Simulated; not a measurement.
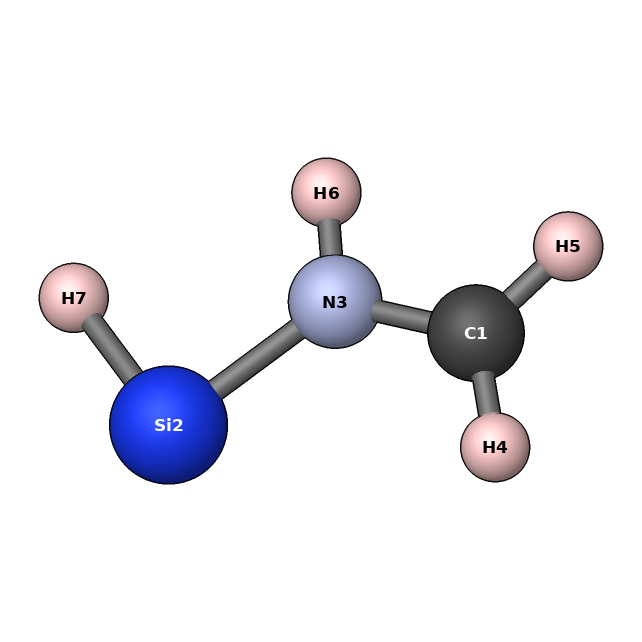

The questions are on Mulliken charges. State: neutral, doublet. The geometry was computed by an optimisation with PBE0-D4/def2-TZVP. No frequency run is at hand to confirm it as a minimum. Level of theory: UKS PBE0-D4/def2-TZVP.

Which atom carries the highest charge (most positive or least negative)?

H6 (0.24 e).

And the lowest?

N3 (−0.27 e).

Give the Mulliken charges atom by atom.

```csv
atom,value (e)
C1,−0.19
Si2,0.00
N3,−0.27
H4,0.14
H5,0.15
H6,0.24
H7,−0.07
```

Mulliken values depend strongly on the basis set and can even reverse the polarity of a bond.

Time and hardware: the PBE0-D4/def2-TZVP run behind this (7 atoms in its input) took 29 s of wall time on 2 threads of Arm Neoverse V1. The host was shared with other jobs. The program was a development build.
